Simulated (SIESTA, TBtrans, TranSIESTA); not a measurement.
# two Ta(100) faces with their outer planes 3.2 Å apart: electron transport, part 2 of 5

How does two Ta(100) faces with their outer planes 3.2 Å apart carry current as the voltage rises? The current runs along the third cell vector; the first and last atoms are layers of the leads.

SIESTA 5.4.2, TranSIESTA 5.4.2 and TBtrans 5.4.2; PBE, numerical atomic orbitals (DZP), PseudoDojo norm-conserving files converted to PSML; Green functions with half-infinite leads (the session's first sound run).

So far. Step 2 (One principal layer of the lead): SIESTA lists orbital radii in bohr. The longest on the lead's atoms, 6.78 bohr, is 3.59 Å, so two such orbitals overlap up to 7.17 Å; the nearest atoms of layers two apart are 8.63 Å apart. The projectors of the pseudopotentials let the Hamiltonian reach a little farther than the overlap.

### 3. Self-consistent junction, 0 V, case first run

This step: PBE, numerical atomic orbitals (DZP), PseudoDojo norm-conserving files converted to PSML; open system by non-equilibrium Green functions (TranSIESTA 5.4.2).

Now the junction itself. A periodic cycle gives a start, then the density is found from Green functions with open boundaries, summed on a complex contour that starts below the deepest valence shell.

Input file DEV.fdf:

```
SystemLabel DEV
NumberOfAtoms 12
NumberOfSpecies 1
%block ChemicalSpeciesLabel
  1 73 Ta
%endblock ChemicalSpeciesLabel
LatticeConstant 1.0 Ang
%block LatticeVectors
  3.320000 0.000000 0.000000
  0.000000 3.320000 0.000000
  0.000000 0.000000 21.460000
%endblock LatticeVectors
AtomicCoordinatesFormat Ang
%block AtomicCoordinatesAndAtomicSpecies
  0.000000 0.000000 0.830000 1
  1.660000 1.660000 2.490000 1
  0.000000 0.000000 4.150000 1
  1.660000 1.660000 5.810000 1
  0.000000 0.000000 7.470000 1
  1.660000 1.660000 9.130000 1
  0.000000 0.000000 12.330000 1
  1.660000 1.660000 13.990000 1
  0.000000 0.000000 15.650000 1
  1.660000 1.660000 17.310000 1
  0.000000 0.000000 18.970000 1
  1.660000 1.660000 20.630000 1
%endblock AtomicCoordinatesAndAtomicSpecies
XC.Functional GGA
XC.Authors PBE
PAO.BasisSize DZP
PAO.EnergyShift 0.01 Ry
PAO.SplitNorm 0.15
Mesh.Cutoff 300 Ry
ElectronicTemperature 300 K
Spin non-polarized
MaxSCFIterations 200
SCF.MustConverge true
SCF.DM.Tolerance 0.002
SCF.H.Tolerance 0.03 eV
TS.SCF.DM.Tolerance 0.0001
TS.SCF.H.Tolerance 2.205e-04 Ry
SCF.Mixer.Method Pulay
SCF.Mixer.Weight 0.05
SCF.Mixer.History 10
WriteMullikenPop 1
%block kgrid.MonkhorstPack
  8 0 0 0.0
  0 8 0 0.0
  0 0 3 0.0
%endblock kgrid.MonkhorstPack
%block TS.Elecs
  Left
  Right
%endblock TS.Elecs
%block TS.Elec.Left
  HS ELEC.TSHS
  DM-init bulk
  chemical-potential Left
  semi-inf-direction -A3
  electrode-position 1
  bulk true
  Eta 0.0001 eV
  Out-of-core true
  tbt.Out-of-core false
%endblock TS.Elec.Left
%block TS.Elec.Right
  HS ELEC.TSHS
  DM-init bulk
  chemical-potential Right
  semi-inf-direction +A3
  electrode-position end -1
  bulk true
  Eta 0.0001 eV
  Out-of-core true
  tbt.Out-of-core false
%endblock TS.Elec.Right
%block TS.ChemPots
  Left
  Right
%endblock TS.ChemPots
%block TS.ChemPot.Left
  mu V/2
  contour.eq
    begin
      C-Left
      T-Left
    end
%endblock TS.ChemPot.Left
%block TS.Contour.C-Left
  part circle
  from -90.0 eV + V/2 to -10 kT + V/2
  points 40
  method g-legendre
%endblock TS.Contour.C-Left
%block TS.Contour.T-Left
  part tail
  from prev to inf
  points 10
  method g-fermi
%endblock TS.Contour.T-Left
%block TS.ChemPot.Right
  mu -V/2
  contour.eq
    begin
      C-Right
      T-Right
    end
%endblock TS.ChemPot.Right
%block TS.Contour.C-Right
  part circle
  from -90.0 eV - V/2 to -10 kT - V/2
  points 40
  method g-legendre
%endblock TS.Contour.C-Right
%block TS.Contour.T-Right
  part tail
  from prev to inf
  points 10
  method g-fermi
%endblock TS.Contour.T-Right
TS.Elecs.Neglect.Principal true
TS.Contours.Eq.Pole 2.5 eV
%block TS.Contours.nEq
  neq
%endblock TS.Contours.nEq
%block TS.Contour.nEq.neq
  part line
  from -|V|/2 - 5 kT to |V|/2 + 5 kT
  delta 0.02 eV
  method mid-rule
%endblock TS.Contour.nEq.neq
Diag.ParallelOverK true
SaveElectrostaticPotential true
DM.UseSaveDM true
SolutionMethod transiesta
TS.Voltage 0 eV
TS.SCF.dQ.Converge false
TS.Contours.nEq.Eta 0.005 eV
```

Launch:

```
OMP_NUM_THREADS=1 mpirun -n 8 siesta DEV.fdf > main.scf0.out
```

The log of the run:

```text
[set-up: chosen lines alone; mixer, timer, moment and ruler lines and repeats of a warning are left out throughout]
                           *  WELCOME TO SIESTA  *
reinit: Reading from file DEV.fdf
reinit: System Label: DEV
Semicore shell(s) with  8 electrons included in the valence for Ta
# WARNING: This information might be incomplete!
siesta: System type = bulk
initatomlists: Number of atoms, orbitals, and projectors:     12   228   384
redata: Spin configuration                          = none
redata: Mesh Cutoff                                 =   300.0000 Ry
redata: Max. number of SCF Iter                     =      200
Total number of electrons:   156.000000
siesta: k-grid: Number of k-points = 110
Electrode: Left has very few k-points in the semi-infinite direction, at least 20 is recommended.
ts: Voltage                                         =    0.0000 Volts
ts: Electronic temperature                          =  300.000000 K
ts: Solution method                                 =    BTD
ts:           >> Electrodes <<
ts: >> Left
ts:   Semi-infinite direction for electrode         = negative wrt. E3
ts:   Chemical shift                                =    0.000000 eV
ts:   Electronic temperature                        =  300.000000 K
ts:   Bulk H, S in electrode region                 =    T
ts: >> Right
ts:   Semi-infinite direction for electrode         = positive wrt. E3
ts:   Chemical shift                                =    0.000000 eV
ts:   Electronic temperature                        =  300.000000 K
ts:   Bulk H, S in electrode region                 =    T
ts:            >> Residual contour <<
ts:    Number of poles                              =   16
ts:          >> Equilibrium contour <<
 Left principal cell is perfect!
 Right principal cell is perfect!
Attempting to read DM, EDM from TSDE file... Failed...
Attempting to read DM from file... Failed...
transiesta: Initialization run using siesta
InitMesh: MESH = 36 x 36 x 240 = 311040
InitMesh: Mesh cutoff (required, used) =   300.000   324.961 Ry
[...]
iscf     Eharris(eV)        E_KS(eV)     FreeEng(eV)     dDmax    Ef(eV) dHmax(eV)
   scf:    1   -21100.692045   -21192.535433   -21192.563316  0.722122 -2.664518 81.228489
   scf:    2   -17759.482649   -20214.185892   -20214.215218  0.748316 -4.100452364.063874
   scf:    3   -21298.652774   -21239.384937   -21239.416024  0.633576 -2.848243  8.634405
   scf:    4   -21233.253906   -21239.061324   -21239.090838  0.054995 -2.851700 22.476190
   scf:    5   -21186.709120   -21228.001586   -21228.034863  0.113921 -3.253036 41.733537
   scf:    6   -21250.062183   -21242.543385   -21242.578018  0.060804 -3.200537 13.702108
   scf:    7   -20717.196967   -21056.650287   -21056.689195  0.205722 -3.886652152.173601
   scf:    8   -20921.241477   -20991.339211   -20991.379850  0.051185 -3.934575176.731265
   scf:    9   -21332.017010   -21223.855323   -21223.896384  0.263987 -3.700965 52.624480
   scf:   10   -21254.295241   -21243.642329   -21243.682112  0.058693 -3.654551 19.257953
   scf:   11   -21247.416366   -21245.880432   -21245.918293  0.017361 -3.642651 10.065975
   scf:   12   -21246.646605   -21246.377833   -21246.414769  0.016023 -3.639193  6.274567
   scf:   13   -21246.809682   -21246.646412   -21246.683242  0.004081 -3.632321  2.596175
   scf:   14   -21246.705687   -21246.717942   -21246.754902  0.006277 -3.629926  0.524426
   scf:   15   -21246.719291   -21246.718804   -21246.755828  0.001173 -3.635035  0.482082
   scf:   16   -21246.720572   -21246.719766   -21246.756836  0.001126 -3.637430  0.400886
   scf:   17   -21246.721328   -21246.721025   -21246.758425  0.004646 -3.648989  0.178395
   scf:   18   -21246.716979   -21246.720056   -21246.757523  0.001002 -3.651439  0.353376
   scf:   19   -21246.720829   -21246.720483   -21246.757911  0.001235 -3.649900  0.309375
   scf:   20   -21246.721343   -21246.721310   -21246.758729  0.000513 -3.649514  0.010603
SCF Convergence by DM+H criterion
max |DM_out - DM_in|         :     0.0005125521
max |H_out - H_in|      (eV) :     0.0106031616
SCF cycle converged after 20 iterations
[...]
*  WELCOME TO TRANSIESTA  *
[...]
transiesta: Initializing bulk DM in electrodes.
[...]
transiesta: Charge distribution, target =    156.00000
Total charge                  [Q]  :    155.96116
Device                        [D]  :     50.09510
Left                          [E1] :    49.98545
Left                 / device [C1] :     1.94031
Right                         [E2] :    49.98545
Right                / device [C2] :     1.94030
Other                         [O]  :      2.01455
Excess charge                [dQ]  : -3.88424E-02
ts-q:         D        E1        C1        E2        C2         dQ
ts-q:    50.501    49.985     2.079    49.985     2.080  0.646E+00
[...]
iscf     Eharris(eV)        E_KS(eV)     FreeEng(eV)     dDmax    Ef(eV) dHmax(eV)
ts-scf:    1   -25964.017940   -25957.718993   -25957.718993  0.187016 -3.649514  7.523223
ts-q:  1395.235    49.985 -1342.721    49.985 -1352.409 -0.135E+04
[... further lines left out ...]
ts-q:    50.137    49.985     1.936    49.985     1.936 -0.511E-02
ts-scf:   27   -25948.767044   -25949.167518   -25949.167518  0.005347 -3.649514  0.070779
ts-q:    50.140    49.985     1.938    49.985     1.937  0.463E-03
ts-scf:   28   -25949.274553   -25949.220409   -25949.220409  0.001409 -3.649514  0.070862
ts-q:    50.139    49.985     1.938    49.985     1.937 -0.184E-02
ts-scf:   29   -25949.219965   -25949.220508   -25949.220508  0.002440 -3.649514  0.039725
ts-q:    50.139    49.985     1.938    49.985     1.937 -0.310E-03
ts-scf:   30   -25949.311903   -25949.266020   -25949.266020  0.001331 -3.649514  0.014316
ts-q:    50.140    49.985     1.938    49.985     1.938  0.846E-03
ts-scf:   31   -25949.351413   -25949.308575   -25949.308575  0.001388 -3.649514  0.020350
ts-q:    50.140    49.985     1.937    49.985     1.937 -0.791E-04
ts-scf:   32   -25949.330125   -25949.319469   -25949.319469  0.000977 -3.649514  0.011031
ts-q:    50.141    49.985     1.937    49.985     1.937 -0.626E-04
ts-scf:   33   -25949.320281   -25949.319876   -25949.319876  0.000742 -3.649514  0.020180
ts-q:    50.140    49.985     1.937    49.985     1.937 -0.588E-03
ts-scf:   34   -25949.298388   -25949.309200   -25949.309200  0.000116 -3.649514  0.008521
ts-q:    50.140    49.985     1.937    49.985     1.937 -0.914E-03
ts-scf:   35   -25949.283043   -25949.296164   -25949.296164  0.000260 -3.649514  0.009303
ts-q:    50.141    49.985     1.937    49.985     1.937 -0.715E-03
ts-scf:   36   -25949.309314   -25949.302713   -25949.302713  0.000159 -3.649514  0.004050
ts-q:    50.141    49.985     1.937    49.985     1.936 -0.802E-03
ts-scf:   37   -25949.304500   -25949.303618   -25949.303618  0.000151 -3.649514  0.002023
ts-q:    50.141    49.985     1.937    49.985     1.937 -0.765E-03
ts-scf:   38   -25949.305838   -25949.304723   -25949.304723  0.000031 -3.649514  0.001948
SCF Convergence by DM+H criterion
max |DM_out - DM_in|         :     0.0000313653
max |H_out - H_in|      (eV) :     0.0019481871
     Q(TS) - Q(dev)          :    -0.0007650185
SCF cycle converged after 38 iterations
[...]
siesta: E_KS(eV) =           -21246.6888
[...]
Max    0.807437    constrained
[...]
Max    0.265115    constrained
[...]
transiesta: Charge distribution, target =    156.00000
Total charge                  [Q]  :    155.99923
Device                        [D]  :     50.14069
Left                          [E1] :    49.98545
Left                 / device [C1] :     1.93659
Right                         [E2] :    49.98545
Right                / device [C2] :     1.93651
Other                         [O]  :      2.01455
Excess charge                [dQ]  : -7.65019E-04
[...]
siesta: Final energy (eV):
siesta:  Band Struct. =   -4756.975944
siesta:       Kinetic =    5562.314213
siesta:       Hartree =    4209.106815
siesta:         Edftu =       0.000000
siesta:       Eso     =       0.000000
siesta:    Ext. field =       0.000000
siesta:         Exch. =   -4486.469040
siesta:         Corr. =    -332.404037
siesta:     Bulk bias =       0.000000
siesta:   Exch.-corr. =   -4818.873077
siesta:  Ion-electron =  -15426.078036
siesta:       Ion-ion =  -10773.158728
siesta:       Ekinion =       0.000000
siesta: D3 dispersion =       0.000000
siesta:         Total =  -21246.688813
ts:         E-dN  =       0.000000
ts:     Band Stru =   -1628.260444
ts:       Kinetic =    1863.937346
ts:      Ion-elec =  -16430.317080
ts:         Total =  -25949.304723
siesta:         Fermi =      -3.649514
siesta: Atomic forces (eV/Ang):
siesta:      1   -0.000000    0.000000    0.005301
siesta:      2   -0.000000    0.000000    0.016566
siesta:      3    0.000001    0.000001   -0.011015
siesta:      4   -0.000001   -0.000001    0.806564
siesta:      5   -0.000001   -0.000000    0.265115
siesta:      6    0.000000   -0.000000   -0.053919
siesta:      7    0.000000   -0.000000    0.054995
siesta:      8   -0.000001   -0.000000   -0.264968
siesta:      9   -0.000001   -0.000001   -0.807437
siesta:     10    0.000001    0.000001    0.011401
siesta:     11   -0.000000    0.000000   -0.016894
siesta:     12   -0.000000    0.000000   -0.005710
siesta: ----------------------------------------
siesta:    Tot    0.000000    0.000000    0.000001
[...]
WARNING: BASIS_ENTHALPY and BASIS_HARRIS_ENTHALPY files are deprecated. They will be removed in future releases.
[...]
Mulliken Atomic Populations:
Atom #   charge [q] valence [e]  Species
     1    -0.000000   13.000000  Ta
     2    -0.000047   13.000047  Ta
     3    -0.000527   13.000527  Ta
     4     0.039554   12.960446  Ta
     5    -0.136363   13.136363  Ta
     6     0.097727   12.902273  Ta
     7     0.097739   12.902261  Ta
     8    -0.136339   13.136339  Ta
     9     0.039581   12.960419  Ta
    10    -0.000513   13.000513  Ta
    11    -0.000047   13.000047  Ta
    12    -0.000000   13.000000  Ta
--------------------
 Total     0.000765
[...]
Job completed
Job completed
```

The job ended after 96 s (8 MPI ranks of Arm Neoverse V2, shared host; peak memory 1.7 GiB).

This step gave:

```
orbitals                         : 228
excess charge of the open region : -7.65e-4 e
```

The potential energy less E_F, planar mean oscillates, so the rows of the table below give means over windows of 1.7 Å about each position, cut where the curve ends. Its maxima inside the range that stand out by 2 % of the span (Å: eV): 1.7: -7.01, 3.3: -6.96, 5.0: -6.98, 6.6: -6.94, 8.3: -7.22, 10.7: 2.59, 13.1: -7.22, 14.8: -6.94, 16.5: -6.98, 18.2: -6.96, 19.8: -7.01. Its minima: 0.8: -20.3, 2.5: -20.3, 4.1: -20.3, 5.8: -20.3, 7.5: -20.3, 9.1: -20.9, 12.3: -20.9, 13.9: -20.3, 15.6: -20.3, 17.3: -20.3, 19.0: -20.3, 20.7: -20.3.

Electrostatic, planar mean. Table of potential energy less E_F, planar mean by z; means over each step:

```csv
z (Å),"potential energy less E_F, planar mean (eV)"
0.85,-13.2
2.55,-13.2
4.25,-13.2
5.95,-13.2
7.65,-13.3
9.35,-12.0
11.05,-0.521
12.75,-13.7
14.45,-13.4
16.15,-13.4
17.85,-13.5
19.55,-13.5
21.25,-15.4
```

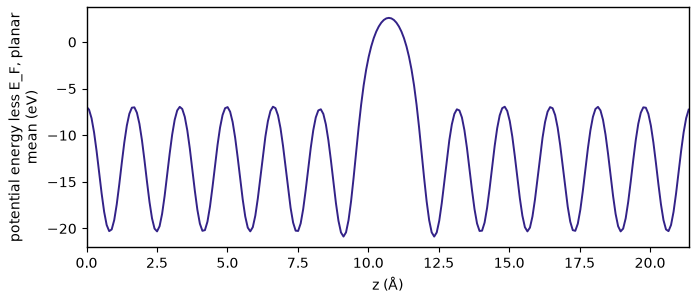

Potential energy less E_F, planar mean, plotted against z.

The open region is not held to a fixed charge; it ends 7.6e-4 electron under neutrality, which is small.

### 4. T(E) at 0 V, case first run

This step: PBE, numerical atomic orbitals (DZP), PseudoDojo norm-conserving files converted to PSML; open system by non-equilibrium Green functions (TBtrans 5.4.2).

T(E) comes from the Green function of the saved Hamiltonian with both leads attached, energy by energy.

Input file TBT.fdf:

```
TS.Voltage 0 eV
%block TBT.k
  16 0 0 0.0
  0 16 0 0.0
  0 0 1 0.0
%endblock TBT.k
%block TBT.Contour.line
  from -1.02 eV to 1.02 eV
  delta 0.04 eV
  method mid-rule
%endblock TBT.Contour.line
TBT.T.Bulk true
TBT.DOS.Gf true
TBT.T.Eig 0
TBT.Elecs.Eta 0.0001 eV
%include DEV.fdf
```

Launch:

```
OMP_NUM_THREADS=1 mpirun -n 8 tbtrans TBT.fdf > main.tbt0.out
```

The log of the run:

```text
[set-up: chosen lines alone; mixer, timer, moment and ruler lines and repeats of a warning are left out throughout]
                           *  WELCOME TO TBtrans  *
reinit: Reading from file TBT.fdf
reinit: System Label: DEV
tbt: Number of transport k-points = 130
tbt: Electronic temperature (reference)             =  300.0000 K
tbt: No applied bias
tbt:           >> Electrodes <<
tbt: >> Left
tbt:   Chemical shift                               =    0.000000 eV
tbt:   Electronic temperature                       =  300.000000 K
tbt:   Electrode self-energy imaginary Eta          =  0.1000E-03 eV
tbt: >> Right
tbt:   Chemical shift                               =    0.000000 eV
tbt:   Electronic temperature                       =  300.000000 K
tbt:   Electrode self-energy imaginary Eta          =  0.1000E-03 eV
ts:              >> TBtrans contour <<
 Left principal cell is perfect!
 Right principal cell is perfect!
Region (4): [A]-device
  [ 5 -- 8 ]
  [ 1 -- 4 ]
  [ 5 -- 7 ]
  [ 9 -- 12 ]
  [ 6 -- 8 ]
Region (3): [TRI] device region
tbt: [memory] sum of electrode and sparse: 8.625 MB
tbt: Estimated file size of DEV.TBT.nc: 5.850 MB
[...]
Currents (ensure entire Fermi function window):
Left -> Right, V [V] / I [A]:  0.00000     V /  0.00000     A
Left -> Right, V [V] / P [W]:  0.00000     V /  0.00000     W
```

Run time: 45 s. Hardware: 8 MPI ranks; peak memory 0.36 GiB.

Numbers from this step:

```
transmission at the Fermi level : 0.6941
open channels of the lead       : 2.557
conductance                     : 0.6951 G₀
conductance per area            : 4.89e14 S/m²
```

One spin. Table of transmission by energy, zero at the Fermi level:

```csv
energy (eV),transmission
-1.000,0.567
-0.920,0.528
-0.800,0.509
-0.720,0.505
-0.600,0.511
-0.520,0.510
-0.400,0.610
-0.320,0.685
-0.200,0.691
-0.120,0.679
-0.040,0.727
0.000,0.694
0.120,0.678
0.200,0.697
0.320,0.646
0.400,0.566
0.480,0.403
0.600,0.269
0.720,0.152
0.800,0.141
0.880,0.142
1.000,0.176
```

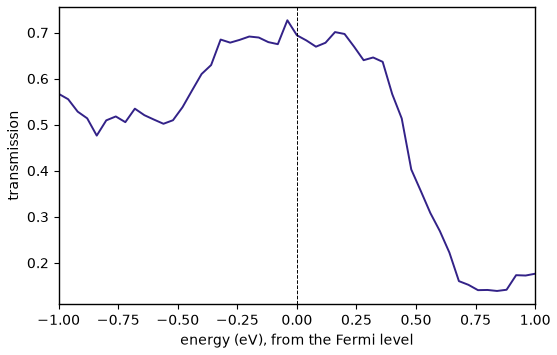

Transmission against energy.

At the mean Fermi level; k in fractions of b1, b2. Transmission by k, the first 40 of 130 rows:

```csv
k1,k2,weight,t
-0.4375,0,0.007812,1.549
-0.375,0,0.007812,0.8352
-0.3125,0,0.007812,0.6866
-0.25,0,0.007812,1.028
-0.1875,0,0.007812,0.4518
-0.125,0,0.007812,0.5512
-0.0625,0,0.007812,0.02771
0,0,0.003906,0.0308
0.5,0,0.003906,1.673
-0.4375,0.0625,0.007812,1.716
-0.375,0.0625,0.007812,1.145
-0.3125,0.0625,0.007812,0.6408
-0.25,0.0625,0.007812,0.3742
-0.1875,0.0625,0.007812,1.031
-0.125,0.0625,0.007812,0.4264
-0.0625,0.0625,0.007812,0.01757
0,0.0625,0.007812,0.02771
0.0625,0.0625,0.007812,0.01757
0.125,0.0625,0.007812,0.4264
0.1875,0.0625,0.007812,1.031
0.25,0.0625,0.007812,0.3742
0.3125,0.0625,0.007812,0.6408
0.375,0.0625,0.007812,1.145
0.4375,0.0625,0.007812,1.716
0.5,0.0625,0.007812,1.861
-0.4375,0.125,0.007812,1.764
-0.375,0.125,0.007812,1.381
-0.3125,0.125,0.007812,0.3458
-0.25,0.125,0.007812,0.2157
-0.1875,0.125,0.007812,0.7173
-0.125,0.125,0.007812,0.9995
-0.0625,0.125,0.007812,0.4264
0,0.125,0.007812,0.5512
0.0625,0.125,0.007812,0.4264
0.125,0.125,0.007812,0.9995
0.1875,0.125,0.007812,0.7173
0.25,0.125,0.007812,0.2157
0.3125,0.125,0.007812,0.3458
0.375,0.125,0.007812,1.381
0.4375,0.125,0.007812,1.764
```

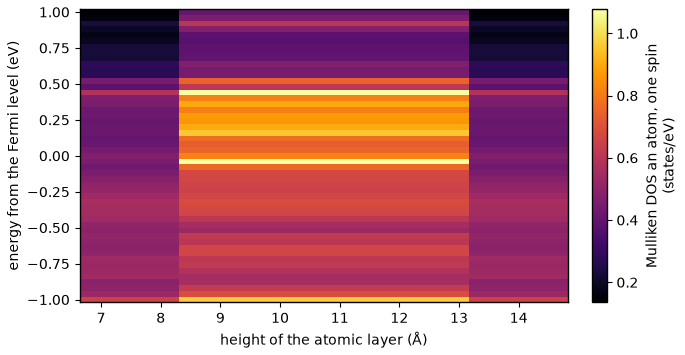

Mulliken DOS an atom, one spin over height of the atomic layer and energy from the Fermi level.

One spin. Open channels of the lead against energy, zero at the Fermi level:

```csv
energy (eV),open channels of the lead
-1.000,2.18
-0.800,2.18
-0.600,2.28
-0.400,2.73
-0.200,2.88
0.000,2.56
0.200,2.04
0.400,1.93
0.600,1.42
0.800,0.961
1.000,0.898
```

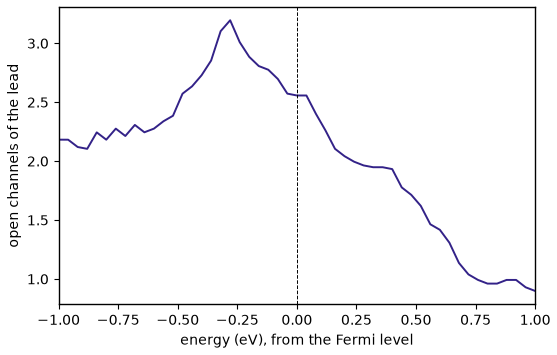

Open channels of the lead against energy.

One spin; device region. Density of states, device against energy, zero at the Fermi level; read off at these points:

```csv
energy (eV),"density of states, device (states/eV)"
-1.000,3.24
-0.880,2.09
-0.760,2.30
-0.640,2.31
-0.520,2.05
-0.400,2.42
-0.320,2.49
-0.280,2.40
-0.160,2.29
-0.040,3.06
0.000,2.57
0.040,2.39
0.160,2.74
0.280,2.60
0.400,2.55
0.440,3.31
0.520,2.38
0.640,1.50
0.760,1.23
0.880,1.34
1.000,1.09
```

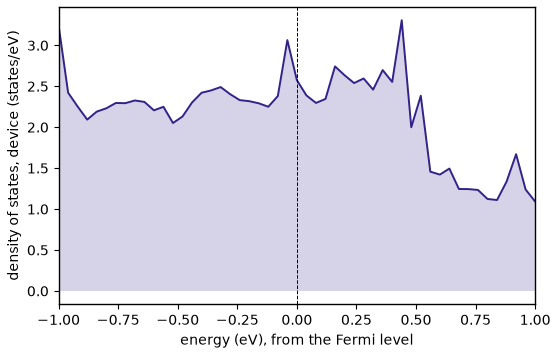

Density of states, device, plotted against energy.

The conductance is 0.695 G0. By hand: With G0 = 2e²/h = 77.48 µS, G = 0.695 × 77.48 µS = 53.9 µS, a resistance of 18.6 kΩ a cell. Per area that is a resistance of 0.00205 Ω µm², or 1.49 fΩ m² once the contact resistance of the lead's 2.557 channels (thermal mean) is taken off.

(Continued in part 3 of 5.)

[Logs are printed without paths, hosts, clocks, repeated set-up lines and the standing remarks that a program may print on its own settings, such as how far it seeks lower states.]

[Hosts, paths, dates, database ids (printed as entryN), source tags and the programs' standing remarks are cut or masked in the printed files.]

[The hand estimate by Mott's formula is printed only where it lies within 25 % of the full integral.]
